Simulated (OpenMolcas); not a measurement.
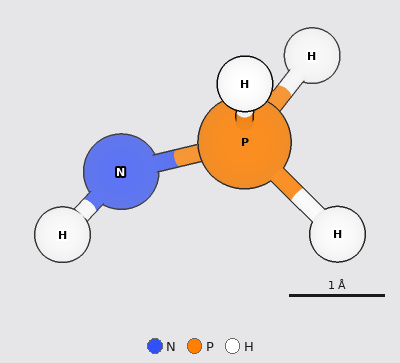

Fig. 1: The structure as given in the input (ball-and-stick view, seen at a tilt). Bond lengths as drawn: H–N 1.01 Å, H–P 1.38 to 1.40 Å and N–P 1.54 Å.

# Single-point calculation of PNH$_{4}$ (charge +1)

- system: PNH$_{4}$, charge +1, multiplicity 2
- method: CASSCF/STO-3G (OpenMolcas 26.06)

The geometry is that of the parent species in another charge or spin state. The geometry comes from this level: GFN2-xTB.

## The input
```
* H4NP CASSCF
&GATEWAY
BASLIB=$CurrDir
BASISSET
N.STO-3G....
N1 0.614450 -0.712610 0.868100 angstrom
End of Basis
BASISSET
P.STO-3G....
P2 -0.156770 0.225050 -0.081540 angstrom
End of Basis
BASISSET
H.STO-3G....
H3 1.035260 -1.519270 0.433750 angstrom
H4 -1.299680 -0.179570 -0.781270 angstrom
H5 0.465280 0.930830 -1.118320 angstrom
H6 -0.658550 1.255570 0.679280 angstrom
End of Basis
&SEWARD
&RASSCF
FILEORB=$CurrDir/step1.RasOrb
SPIN=2
NACTEL=3 0 0
INACTIVE=11
RAS2=3
ORBLISTING=Nothing
ORBAPPEAR=Compact
```

Run on 1 thread of Intel Xeon (Sapphire Rapids), 16 GiB of memory available, shared host.

Launched with:
```bash
export MOLCAS_MEM=1860
pymolcas step2.input > step2.log
```

## What the program printed
```
--- Start Module: gateway ---

                                              &GATEWAY

                       available to each process: 1.9 GB of memory, 1 thread

 Basis Set     1 Label: N.STO-3G....
 Basis set is read from library:.
 basistype.tbl is not found

 Basis Set     2 Label: P.STO-3G....
 Basis set is read from library:.
 basistype.tbl is not found

 Basis Set     3 Label: H.STO-3G....
 Basis set is read from library:.
 basistype.tbl is not found

++    Symmetry information:
      ---------------------

                    Character Table for C1

                             E
                    a        1  x, y, xy, Rz, z, xz, Ry, yz, Rx, I
--

++    Basis set information:
      ----------------------

      Basis set label: N.STO-3G.........

      Electronic valence basis set:
      ------------------
      Associated Effective Charge   7.000000 au
      Associated Actual Charge      7.000000 au
      Nuclear Model: Point charge

      Shell  nPrim  nBasis  Cartesian Spherical Contaminant
         s       6       2        X
         p       3       1        X

      Basis set label: P.STO-3G.........

      Electronic valence basis set:
      ------------------
      Associated Effective Charge  15.000000 au
      Associated Actual Charge     15.000000 au
      Nuclear Model: Point charge

      Shell  nPrim  nBasis  Cartesian Spherical Contaminant
         s       9       3        X
         p       6       2        X

      Basis set label: H.STO-3G.........

      Electronic valence basis set:
      ------------------
      Associated Effective Charge   1.000000 au
      Associated Actual Charge      1.000000 au
      Nuclear Model: Point charge

      Shell  nPrim  nBasis  Cartesian Spherical Contaminant
         s       3       1        X
--

++    Molecular structure info:
      -------------------------

                    ************************************************
                    **** Cartesian Coordinates / bohr, angstrom ****
                    ************************************************

     Center  Label                x              y              z                     x              y              z
        1      N1               1.161142      -1.346638       1.640471              0.614450      -0.712610       0.868100
        2      P2              -0.296252       0.425283      -0.154088             -0.156770       0.225050      -0.081540
        3      H3               1.956358      -2.871004       0.819669              1.035260      -1.519270       0.433750
        4      H4              -2.456039      -0.339338      -1.476386             -1.299680      -0.179570      -0.781270
        5      H5               0.879252       1.759014      -2.113319              0.465280       0.930830      -1.118320
        6      H6              -1.244479       2.372683       1.283653             -0.658550       1.255570       0.679280

                    ***************************************
                    *    InterNuclear Distances / bohr    *
                    ***************************************

               1 N1            2 P2            3 H3            4 H4            5 H5            6 H6
    1 N1       0.000000
    2 P2       2.912756        0.000000
    3 H3       1.905198        4.109497        0.000000
    4 H4       4.879903        2.645335        5.581259        0.000000
    5 H5       4.880110        2.645606        5.585664        3.991607        0.000000
    6 H6       4.443837        2.599731        6.160917        4.054720        4.052930        0.000000

                    *******************************************
                    *    InterNuclear Distances / angstrom    *
                    *******************************************

               1 N1            2 P2            3 H3            4 H4            5 H5            6 H6
    1 N1       0.000000
    2 P2       1.541364        0.000000
    3 H3       1.008187        2.174652        0.000000
    4 H4       2.582334        1.399851        2.953475        0.000000
    5 H5       2.582443        1.399994        2.955806        2.112268        0.000000
    6 H6       2.351577        1.375719        3.260217        2.145666        2.144718        0.000000

                    **************************************
                    *    Valence Bond Angles / degree    *
                    **************************************
                          Atom centers                 Phi
                      2 P2       1 N1       3 H3       115.48
                      1 N1       2 P2       4 H4       122.73
                      1 N1       2 P2       5 H5       122.73
                      1 N1       2 P2       6 H6       107.31
                      4 H4       2 P2       5 H5        97.95
                      4 H4       2 P2       6 H6       101.25
                      5 H5       2 P2       6 H6       101.19

           ***************************************************************
           *              Valence Dihedral Angles / degree               *
           ***************************************************************
                    Atom centers                       Phi1     Phi2     Theta
           3 H3       1 N1       2 P2       4 H4        115.48   122.73    63.54
           3 H3       1 N1       2 P2       5 H5        115.48   122.73   -63.94
           3 H3       1 N1       2 P2       6 H6        115.48   107.31   179.85
--

            Nuclear Potential Energy             66.19100952 au

--- Stop Module: gateway /rc=_RC_ALL_IS_WELL_ ---

--- Start Module: seward ---

                                              &SEWARD

                       available to each process: 1.9 GB of memory, 1 thread

               SEWARD will generate:
                  Multipole Moment integrals up to order  2
                  Kinetic Energy integrals
                  Nuclear Attraction integrals (point charge)
                  One-Electron Hamiltonian integrals
                  Velocity integrals
                  Orbital angular momentum around (  0.1268  -0.0970   0.3408 )
                  Velocity quadrupole around (  0.1268  -0.0970   0.3408 )
                  Two-Electron Repulsion integrals

                   Integrals are discarded if absolute value <: 1.00E-14
                   Integral cutoff threshold is set to       <: 1.00E-16

            Nuclear Potential Energy             66.19100952 au

      Basis set specifications :
      Symmetry species         a
      Basis functions           18

--- Stop Module: seward /rc=_RC_ALL_IS_WELL_ ---

--- Start Module: rasscf ---

                                              &RASSCF

                       available to each process: 1.9 GB of memory, 1 thread

      Header of the ONEINT file:
      --------------------------

      OrdInt status: non-squared

      Cartesian coordinates in angstrom:
      -----------------------------------------------------
      No.  Label        X            Y            Z
      -----------------------------------------------------
       1   N1         0.61445000  -0.71261000   0.86810000
       2   P2        -0.15677000   0.22505000  -0.08154000
       3   H3         1.03526000  -1.51927000   0.43375000
       4   H4        -1.29968000  -0.17957000  -0.78127000
       5   H5         0.46528000   0.93083000  -1.11832000
       6   H6        -0.65855000   1.25557000   0.67928000
      -----------------------------------------------------
      Nuclear repulsion energy =   66.19100952

++    Wave function specifications:
      -----------------------------

      Number of closed shell electrons          22
      Number of electrons in active shells       3
      Max number of holes in RAS1 space          0
      Max nr of electrons in RAS3 space          0
      Number of inactive orbitals               11
      Number of active orbitals                  3
      Number of secondary orbitals               4
      Spin quantum number                      0.5
      State symmetry                             1
--

++    Orbital specifications:
      -----------------------

      Symmetry species                           1
                                                 a
      Frozen orbitals                            0
      Inactive orbitals                         11
      Active orbitals                            3
      RAS1 orbitals                              0
      RAS2 orbitals                              3
      RAS3 orbitals                              0
      Secondary orbitals                         4
      Deleted orbitals                           0
      Number of basis functions                 18
--

++    CI expansion specifications:
      ----------------------------

      Number of CSFs                             8
      Number of determinants                     9
      Number of root(s) required                 1
      Root chosen for geometry opt.              1
      CI root used                               1

      highest root included in the CI            1
      max. size of the explicit Hamiltonian      8
--

++    Optimization specifications:
      ----------------------------

      RASSCF algorithm: Conventional
      Maximum number of macro iterations       200
      Maximum number of SX iterations          100
      Threshold for RASSCF energy            1.000E-08
      Threshold for max MO rotation          1.000E-01
      Threshold for max BLB element          1.000E-04
      Level shift parameter                  5.000E-01
      Make Quasi-Newton update
--

      The MO-coefficients are taken from the file:
      step1.RasOrb
      Title: RASSCF canonical orbitals for CASPT2

      Total molecular charge    1.00

      ************************************************************************************************************************
      *                                            Wave function control section                                             *
      ************************************************************************************************************************

                                         RASSCF iterations: Energy and convergence statistics
                                         ----------------------------------------------------

          iter iter root      energy       change     param      element    value   shift minimum  type update hh:mm:ss
 Nr of preliminary CI iterations:   1
        1   1    6    1  -392.67020329    0.00E+00  -2.91E-01*   9  14 1 -2.59E-03*  0.08   0.00    SX    NO    0:00:00
        2   1    8    1  -392.67368018   -3.48E-03* -1.64E-01*   8  14 1  4.36E-03*  0.09   0.00    SX    NO    0:00:00
        3   1    8    1  -392.67726587   -3.59E-03* -1.32E-01*  11  12 1  3.69E-03*  0.10   0.00    SX    NO    0:00:00
        4   1    8    1  -392.67994607   -2.68E-03* -7.84E-02    7  12 1  2.93E-03*  0.11   0.00    SX    NO    0:00:00
        5   1    8    1  -392.68108645   -1.14E-03* -6.95E-02   11  14 1 -2.11E-03*  0.11   2.16    LS   YES    0:00:00
        6   1    7    1  -392.68158868   -5.02E-04*  4.37E-02    9  14 1  3.20E-03*  0.11   1.43    QN   YES    0:00:00
        7   1    7    1  -392.68174245   -1.54E-04*  2.50E-02    9  14 1  2.19E-03*  0.11   1.62    LS   YES    0:00:00
        8   1    7    1  -392.68176768   -2.52E-05*  1.32E-02    7  14 1  2.40E-03*  0.11   1.07    QN   YES    0:00:00
        9   1    7    1  -392.68180310   -3.54E-05*  1.48E-02    7  14 1  1.52E-03*  0.11   2.18    LS   YES    0:00:00
       10   1    7    1  -392.68181777   -1.47E-05*  6.64E-03   11  14 1  1.26E-03*  0.11   1.06    QN   YES    0:00:00
       11   1    6    1  -392.68182497   -7.19E-06*  4.93E-03    9  14 1 -5.20E-04*  0.11   1.75    LS   YES    0:00:00
       12   1    6    1  -392.68182664   -1.68E-06* -1.56E-03    9  14 1 -3.88E-04*  0.11   1.03    QN   YES    0:00:00
       13   1    6    1  -392.68182726   -6.21E-07* -1.58E-03    9  14 1 -1.62E-04*  0.11   2.02    LS   YES    0:00:00
       14   1    6    1  -392.68182750   -2.32E-07*  1.07E-03   11  14 1 -1.46E-04*  0.11   1.08    QN   YES    0:00:00
       15   1    6    1  -392.68182768   -1.88E-07*  1.34E-03    7  14 1  1.05E-04*  0.11   2.25    LS   YES    0:00:00
       16   1    5    1  -392.68182777   -8.37E-08* -5.22E-04    7  14 1  1.06E-04*  0.11   1.00    QN   YES    0:00:00
       17   1    5    1  -392.68182781   -4.48E-08*  4.00E-04    9  14 1  5.02E-05   0.11   1.68    QN   YES    0:00:00
       18   1    4    1  -392.68182782   -1.17E-08*  4.56E-05   11  14 1  1.12E-05   0.11   1.08    QN   YES    0:00:00
       19   1    4    1  -392.68182782   -4.81E-10   1.03E-05    7  16 1 -4.30E-06   0.11   1.38    QN   YES    0:00:00
      Convergence after 19 iterations
       20   1    4    1  -392.68182782   -7.65E-11   1.03E-05   12  16 1  4.77E-07   0.11   1.38    QN   YES    0:00:00

      ************************************************************************************************************************
                                                      Wave function printout:
                       occupation of active orbitals, and spin coupling of open shells (u,d: Spin up or down)
      ************************************************************************************************************************

      Note: transformation to natural orbitals
      has been made, which may change the order of the CSFs.

      printout of CI-coefficients larger than  0.05 for root  1
      energy=    -392.681828
      conf/sym  111     Coeff  Weight
             1  2u0   0.99506 0.99014
             8  0u2   0.08824 0.00779

      Natural orbitals and occupation numbers for root  1
      sym 1:   1.982355   1.000000   0.017645

      ************************************************************************************************************************
      *                                                    Final results                                                     *
      ************************************************************************************************************************

++    Final optimization conditions:
      ------------------------------

      Average CI energy                            -392.68182782
      RASSCF energy for state  1                   -392.68182782
      Super-CI energy                                -0.00000000
      RASSCF energy change                           -0.00000000
      Max change in MO coefficients              -1.511E-05
      Max non-diagonal density matrix element     1.028E-05
      Maximum BLB matrix element                  4.768E-07
      (orbital pair  12,  16 in symmetry   1)
      Norm of electronic gradient            1.210E-06
--

      Final state energy(ies):
      ------------------------

::    RASSCF root number  1 Total energy:   -392.68182782
      Von Neumann Entropy (Root   1) =  0.57288

      Mulliken population analysis for root number:  1
      -----------------------------------------------

++    Molecular charges:
      ------------------

      Mulliken charges per centre
      ---------------------------

                N1      P2      H3      H4      H5      H6
      Total    7.3396 14.1244  0.7401  0.9256  0.9254  0.9449

      N-E     -0.3396  0.8756  0.2599  0.0744  0.0746  0.0551

      Total electronic charge=   25.000000

      Total            charge=    1.000000
--

      Expectation values of various properties for root number:  1
      -----------------------------------------------------------

++    Molecular properties:
      ---------------------

      Charge (e):
                      =    1.0000
      Dipole Moment (debye):
      Origin of the operator (angstrom)=    0.0671   -0.0514    0.1803
                   X= -7.7176E-01               Y=  3.4093E-01               Z= -2.8881E+00           Total=  3.0089E+00
      Center of Charge (angstrom)
                     X=   -0.09360226               Y=    0.01962710               Z=   -0.42096251
      Quadrupole Moment (debye*angstrom):
      Origin of the operator (angstrom)=    0.0671   -0.0514    0.1803
                  XX= -1.4892E+01              XY= -1.4463E+00              XZ= -4.3529E-01              YY= -1.3360E+01
                  YZ=  1.1780E-01              ZZ= -1.7569E+01
      In traceless form (debye*angstrom)
                  XX=  5.7297E-01              XY= -2.1694E+00              XZ= -6.5294E-01              YY=  2.8700E+00
                  YZ=  1.7670E-01              ZZ= -3.4429E+00
--

      Mulliken spin population analysis for root number:  1
      ---------------------------------------------------

++    Molecular charges:
      ------------------

      Mulliken spin population per centre
      ---------------------------

                N1      P2      H3      H4      H5      H6
      Total    0.9989 -0.0439  0.0002  0.0223  0.0225 -0.0000

      Total electronic spin=    1.000000
--

      Average orbitals are written to the RASORB file
      Natural orbitals for root   1 are written to the RASORB.1 file
      Spin density orbitals for root   1 are written to the SPDORB.1 file

--- Stop Module: rasscf /rc=_RC_ALL_IS_WELL_ ---

.##################.
.# Happy landing! #.
.##################.

    Timing: Wall=1.79 User=1.36 System=0.33
```

## Results in brief

```tsv
quantity	value
outcome	converged
total energy	−392.681828 hartree
CASSCF energy	−392.681828 hartree
basis functions	18
wall time	2 s
peak memory	0.37 GiB
```

## Remarks

The record of the run, not the program, notes: an active orbital turned away from the chosen space.
